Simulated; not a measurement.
# 1T-CrTe2 monolayer: dipole of the cell against applied field, fitted and tested on a withheld row

System: 1T-CrTe2 monolayer, 2 Te and 1 Cr in the cell. Cell as run: a = 3.684, b = 3.684, c = 21.354 Å, angles 90.0, 90.0, 120.0°, 3 atoms. From the study “1T-CrTe2 monolayer in a perpendicular field”.

Method: plane-wave DFT, r2SCAN-D4, built-in PAW; response to a field along the normal, atoms held. The program's warnings: stability check not made and xc potential rough in thin density. There is no gap over 0.03 eV, with or without the field. For an open d or f shell that can be the fault of a semilocal functional without a Hubbard term. Spin-orbit coupling is left out, which matters for the bands of elements this heavy.

Results; the value marked ? is withheld:

```csv
applied field (V/Å),dipole of the cell (e·Å)
-0.2,?
-0.1,-0.0388
0,0.0000
0.1,0.0388
0.2,0.0776
0.35,0.1358
```

Q: What dipole of the cell should the row at applied field = -0.2 V/Å hold? Fit a suitable law to the other rows.

**Law.** In a weak field the induced dipole is proportional to the field, so the points should lie on a straight line whose intercept is the permanent dipole. In symbols, p = c0 + c1 F, with dipole of the cell in e·Å.

**Fit.** Least squares on 5 rows: the means are 0.11 for F and 0.04268 for the value; the sums about the means are Sxx = 0.122 and Sxy = 0.047336. So c1 = Sxy/Sxx = 0.388 and c0 = 0.04268 − c1 × 0.11 = 0.

```csv
applied field (V/Å),computed,fit,computed − fit
-0.1,-0.0388,-0.03880,0.00000
0,0.0000,0.00000,0.00000
0.1,0.0388,0.03880,0.00000
0.2,0.0776,0.07760,0.00000
0.35,0.1358,0.13580,0.00000
```

The slope, 0.388 e Å²/V, is the response of the cell; times 14.40 eV Å it is a polarisability volume α of 5.59 Å³. Over the cell's area of 11.76 Å², 4πα/A = 5.97 Å, which in a slab model is d (1 − 1/ε).

**Prediction.** At applied field = -0.2 V/Å the law predicts -0.07760 e·Å. The computed value is -0.0776 e·Å, within one unit of its last digit of the prediction. The row lies beyond the fitted rows, so this is an extrapolation. The miss is of the size of the rounding of the printed values.

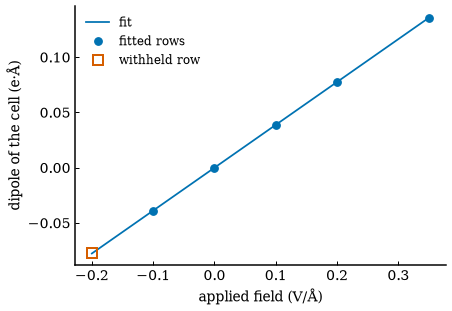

The rows, the fitted law and the withheld row.

Wall times in the study that this comes from, which may hold more runs than are used here (r2SCAN-D4, spin-polarised, CrTe2, 3 atoms, k-mesh 18×18×1, cutoff 500 eV), all on 4 threads of Arm Neoverse V1, shared host:

| run | runs | wall time |
| --- | --- | --- |
| SCF, bands and DOS | 2 | 75 to 80 s each |
| SCF and bands | 4 | 74 to 75 s each |

[Logs are printed without paths, hosts, clocks, repeated set-up lines and the standing remarks that a program may print on its own settings, such as how far it seeks lower states.]

[Hosts, paths, dates, database ids (printed as entryN), source tags and the programs' standing remarks are cut or masked in the printed files.]

[Maps of the electrostatic potential energy from the program leave out the sawtooth potential of an applied field or a dipole correction, so their vacuum need not be flat; planar profiles and work functions include it.]
